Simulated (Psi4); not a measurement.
**PbO (SMILES [O][Pb]) at DSD-BLYP/def2-TZVP (density fitting, core potential, density fitting for correlation)**

Aim: the energy difference between two shapes of PbO at DSD-BLYP/def2-TZVP (density fitting, core potential, density fitting for correlation), from 2 runs. 

The calculation is run with Psi4 1.11.

## Step 1: Starting point

The species is PbO (2 atoms), meant as a singlet with charge 0. As SMILES, `[O][Pb]`. Geometry: the measured bond length.

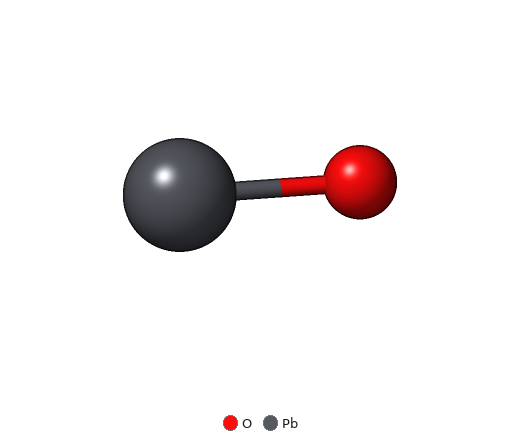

Viewed from a chosen angle; oxygen red, lead dark grey.

## Step 2: The energy at DSD-BLYP/def2-TZVP (density fitting, core potential, density fitting for correlation)

Input file job.dat:

```
memory 1600 MB

molecule system {
  0 1
  O      0.000000     0.000000     0.000000
  Pb     0.000000     0.000000     1.921813
  units angstrom
  symmetry c1
}

set reference rks
set scf_type df
set num_frozen_docc 5

energy("dsd-blyp/def2-TZVP")
```

Command:

```sh
$ psi4 -n 1 job.dat job.out
```

job.out:

```text
[...]
    !!!  WARNING: ECP capability is in beta. Please check occupations closely.  !!!
[...]
  Running in c1 symmetry.
[...]
  Nuclear repulsion =   48.462149583710804
[...]
  Multiplicity = 1
[...]
  Nalpha       = 15
  Nbeta        = 15
[...]
    Number of basis functions: 81
[...]
 WARNING: Atomic UHF is not converging! Try casting from a smaller basis or call Rob at CCMST.
   -------------------------
[...]
   @DF-RKS iter   1:  -266.94694322301626   -1.52124e+00   1.13409e-02 ADIIS/DIIS
[...]
   @DF-RKS iter  11:  -267.34077083232279   -9.51519e-09   1.85272e-07 DIIS
[...]
    Orbital Energies [Eh]
    ---------------------
    Doubly Occupied:
       1A    -20.054791     2A     -5.990882     3A     -3.725247
       4A     -3.725246     5A     -3.710985     6A     -1.119342
       7A     -1.038564     8A     -1.038564     9A     -1.025681
      10A     -1.025680    11A     -0.967279    12A     -0.561090
      13A     -0.345066    14A     -0.345064    15A     -0.338502
[...]
  @DF-RKS Final Energy:  -267.34077083232279
   => Energetics <=
    Nuclear Repulsion Energy =             48.4621495837108043
    One-Electron Energy =                -536.9805511467634460
    Two-Electron Energy =                 227.6420599127437754
    DFT Exchange-Correlation Energy =      -6.4644291820139390
    Empirical Dispersion Energy =           0.0000000000000000
    VV10 Nonlocal Energy =                  0.0000000000000000
    Total Energy =                       -267.3407708323227894
[...]
 Multipole Moments:
 ------------------------------------------------------------------------------------
     Multipole            Electronic (a.u.)      Nuclear  (a.u.)        Total (a.u.)
 ------------------------------------------------------------------------------------
 L = 1.  Multiply by 2.5417464519 to convert [e a0] to [Debye]
 Dipole X            :          0.0000016            0.0000000            0.0000016
 Dipole Y            :         -0.0000002            0.0000000           -0.0000002
 Dipole Z            :         23.4880057          -21.2728729            2.2151328
 Magnitude           :                                                    2.2151328
[...]
```

It took 3.6 s on 1 thread of Intel Xeon Platinum 8488C (Sapphire Rapids), shared host; peak memory 0.3 GiB.

## Step 3: The distorted shape at the same level

Input file opb.xyz:

```xyz
2
OPb
O      0.000729     0.049640     0.005375
Pb    -0.010819    -0.014468     1.912211
```

Input file opb_ase.py:

```python
import numpy as np
from ase.calculators.psi4 import Psi4
from ase.io import read

atoms = read('opb.xyz')
calc = Psi4(atoms=atoms, method='dsd-blyp', basis='def2-TZVP', memory='1600MB', num_threads=1, charge=0, multiplicity=1, label='calc', reference='rks')
calc.psi4.set_options({'scf_type': 'df', 'num_frozen_docc': 5})
atoms.calc = calc

print(f'energy: {atoms.get_potential_energy():.6f} eV')
```

Command:

```sh
$ python opb_ase.py
```

calc.dat:

```text
[...]
    !!!  WARNING: ECP capability is in beta. Please check occupations closely.  !!!
[...]
  Running in c1 symmetry.
[...]
  Nuclear repulsion =   48.814314823609358
[...]
  Multiplicity = 1
[...]
  Nalpha       = 15
  Nbeta        = 15
[...]
    Number of basis functions: 81
[...]
 WARNING: Atomic UHF is not converging! Try casting from a smaller basis or call Rob at CCMST.
   -------------------------
[...]
   @DF-RKS iter   1:  -266.96824675384710   -1.49389e+00   1.10738e-02 DIIS/ADIIS
[...]
   @DF-RKS iter  11:  -267.34150588731200   -8.07694e-09   9.80610e-08 DIIS
[...]
    Orbital Energies [Eh]
    ---------------------
    Doubly Occupied:
       1A    -20.054954     2A     -5.989592     3A     -3.723976
       4A     -3.723976     5A     -3.709791     6A     -1.123529
       7A     -1.037357     8A     -1.037357     9A     -1.024693
      10A     -1.024693    11A     -0.965564    12A     -0.560521
      13A     -0.347207    14A     -0.347207    15A     -0.339003
[...]
  @DF-RKS Final Energy:  -267.34150588731200
   => Energetics <=
    Nuclear Repulsion Energy =             48.8143148236093580
    One-Electron Energy =                -537.6903802130844952
    Two-Electron Energy =                 228.0005450570652954
    DFT Exchange-Correlation Energy =      -6.4659855549021747
    Empirical Dispersion Energy =           0.0000000000000000
    VV10 Nonlocal Energy =                  0.0000000000000000
    Total Energy =                       -267.3415058873119392
[...]
 Multipole Moments:
 ------------------------------------------------------------------------------------
     Multipole            Electronic (a.u.)      Nuclear  (a.u.)        Total (a.u.)
 ------------------------------------------------------------------------------------
 L = 1.  Multiply by 2.5417464519 to convert [e a0] to [Debye]
 Dipole X            :         -0.1410066            0.1278268           -0.0131799
 Dipole Y            :         -0.7828004            0.7096223           -0.0731781
 Dipole Z            :         23.2836140          -21.1070900            2.1765240
 Magnitude           :                                                    2.1777937
[...]
```

Standard output:

```text
energy: -7284.943023 eV
```

Run time: 3.9 s. Hardware: 1 thread of Intel Xeon Platinum 8488C (Sapphire Rapids), shared host; peak memory 0.32 GiB.

## Step 4: Outcome

Level: DSD-BLYP/def2-TZVP (density fitting, core potential, density fitting for correlation), 5 core orbitals frozen.

```
                                            quantity          value
                           first shape: total energy  -267.71705 Eh
      first shape: HOMO energy (SCF part's orbitals)       -9.21 eV
      first shape: LUMO energy (SCF part's orbitals)       -0.66 eV
    first shape: HOMO–LUMO gap (SCF part's orbitals)        8.55 eV
                       distorted shape: total energy  -267.71672 Eh
  distorted shape: HOMO energy (SCF part's orbitals)       -9.22 eV
  distorted shape: LUMO energy (SCF part's orbitals)       -0.63 eV
distorted shape: HOMO–LUMO gap (SCF part's orbitals)        8.59 eV
              energy change with the atoms displaced       0.009 eV
```

In words: With the atoms displaced the energy rises by 0.01 eV (0.2 kcal/mol). The first shape isn't relaxed at this level, so the change isn't measured from a minimum.
